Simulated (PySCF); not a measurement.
C6H14OSi2

Input file:

```
{"job": {"kind": "nmr", "xc": "PBE0", "basis": "pcSseg-1"}, "charge": 0, "multiplicity": 1}
C      3.733463    -0.164068     1.552560
C      2.643768    -0.412260     0.636632
C      1.728850    -0.625298    -0.120572
Si     0.298376    -0.882053    -1.267874
C     -0.997347     0.486305    -0.945021
Si    -2.172934     0.703938    -2.431587
C     -1.825183     0.291051     0.329992
C     -1.029457     0.332352     1.643058
O     -0.470628    -0.903005     2.014328
H      3.341097     0.192589     2.505027
H      4.402951     0.590520     1.139702
H      4.295413    -1.082282     1.722681
H      0.818196    -0.771855    -2.636352
H     -0.275492    -2.211188    -1.024523
H     -0.448112     1.429745    -0.836023
H     -3.101371     1.804777    -2.153501
H     -1.398638     1.019366    -3.633694
H     -2.938581    -0.525495    -2.648197
H     -2.580344     1.080778     0.385352
H     -2.355158    -0.663308     0.290917
H     -1.707609     0.591495     2.461910
H     -0.252326     1.107725     1.581433
H      0.286314    -1.089907     1.443832
```

Launched as:

```sh
OMP_NUM_THREADS=1 python probes_run.py task.json out
```

Geometry: GFN2-xTB.

Method: PBE0/pcSseg-1, SCF density, gas phase, non-relativistic (PySCF 2.14.0).

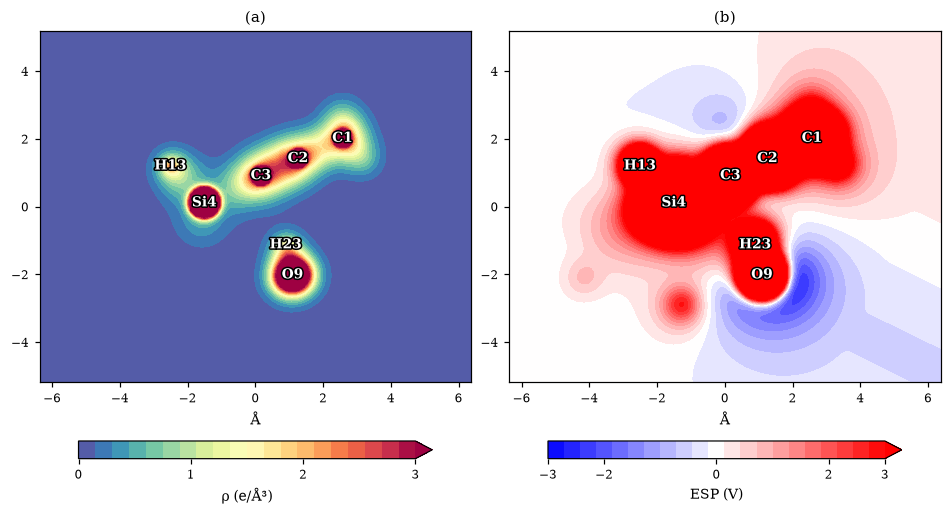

Figure 1. (a) total electron density; (b) electrostatic potential on the plane of atoms C3, Si4 and H13.

Read the bonding off the picture.

Answer. Atoms in the plane: C, Si, O and H.
C–C (1.21 Å): ρ is about 2.7 e/Å³ halfway.
C–Si (1.85 Å): ρ is about 0.91 e/Å³ halfway.
O–H (0.97 Å): ρ at the midpoint is about 3.7 e/Å³.
Si–H (1.47 Å): the density is about 0.8 e/Å³ at the midpoint.
In this plane, outside the dense part of the molecule, the potential is most negative (−2.4 V) near O9.

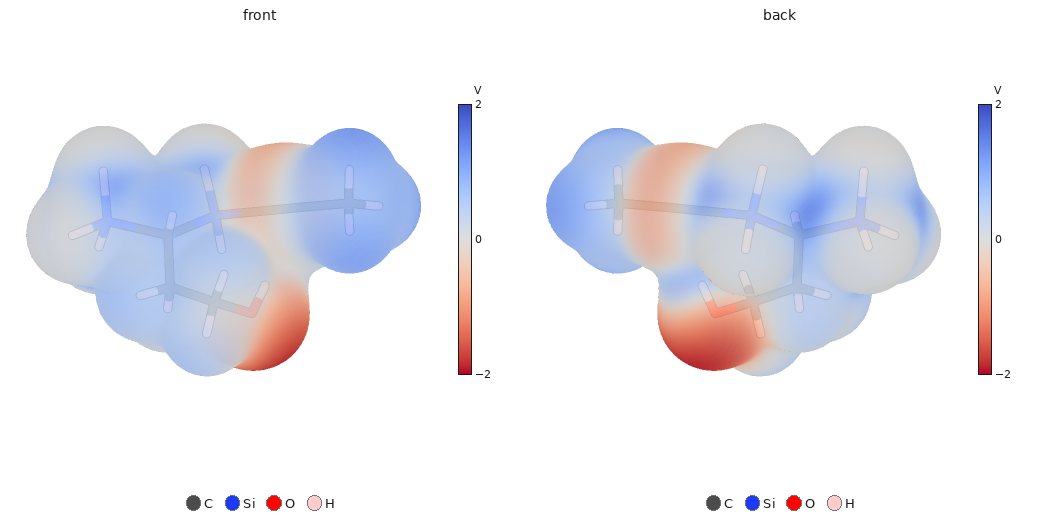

Figure 2. The electrostatic potential painted on the density surface at 0.002 e/bohr³, seen from the front and from behind; red is negative and blue positive.

Where is the surface potential most negative and most positive?

Answer. The most negative region (about −1.8 V) lies over O9, the most positive (about +1.2 V) over Si4 and Si6. O9 is a likely acceptor of a hydrogen bond.

Timing: the PBE0/pcSseg-1 NMR shielding run behind this (23 atoms in its input) took 2 min of wall time on one thread of Arm Neoverse N1, with a peak memory of 1.1 GiB. The host was shared with other jobs.
